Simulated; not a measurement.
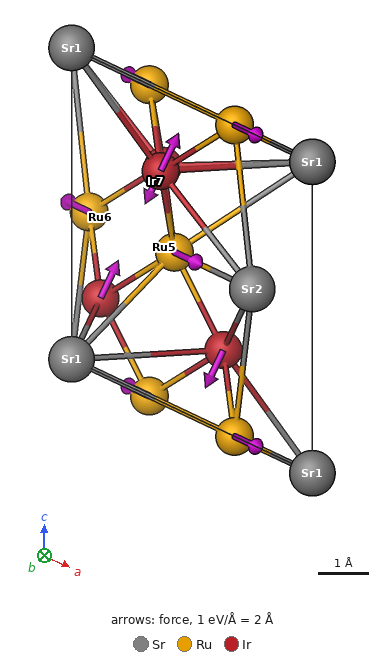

Starting geometry of solid SrIr2Ru2 (a generated structure, set up in Fddd) with the computed forces as purple arrows. Style: ball-and-stick. Shown: the cell of the calculation, along the b axis.

The start is a swapped structure.

These are results of DFT, PAW plane waves, r2SCAN, not measurements. Set-up: plane-wave cutoff 500 eV; k-point mesh 4 × 4 × 4; occupations fermi dirac; smearing width 0.1 eV; no spin polarisation; cell and atoms relaxed; force threshold 0.03 eV/Å; at most 80 steps.

> What follows when this structure is relaxed?

It isn't relaxed: the largest force vector, on Ru atoms, is 0.59 eV/Å. Measured relative to the changing cell, the final displacements run against the starting forces (cosine between the two patterns −0.96). The largest moves relative to the cell, 0.35 Å, are those of Ir atoms. By element the largest moves are Ir 0.35 Å, Ru 0.26 Å. Sr stays in place. Cell: a = b 5.903 → 6.686 Å (+13.3 %), c 6.501 → 6.580 Å (+1.2 %), α 105.3° → 110.1°, β 105.3° → 110.1°, γ 114.7° → 109.0°. Volume +25.1 %. Some distances before and after: Ir–Sr 3.511 → 4.253 Å, Ir–Sr 4.191 → 3.578 Å, Ru–Sr 3.639 → 4.225 Å, Ru–Sr 3.211 → 3.780 Å. Bond angles that change, for instance: Ru–Ir–Ru 104.4° → 134.7°, Sr–Ir–Sr 130.6° → 149.1°, Ru–Ir–Ru 100.0° → 87.6°. The space group stays Fddd (No. 70). After 10 accepted moves (13 points after the start) the energy has fallen by 7.120 eV per cell of the calculation. The largest force component goes from 0.59 to 0.0019 eV/Å. Pressure: 51.18 GPa at the start and 0.01 GPa at the end. The line search rejected the trial step at point 8 of the run, counted from 0. At 2 points the geometry stayed and the basis and grid were re-selected for the new cell (energy shift of 41.6 meV per cell of the calculation at most each time). Cost: 3.6 min on 2 threads of Intel(R) Xeon(R) 6975P-C (Granite Rapids), on a shared host, peak memory 1.3 GiB.
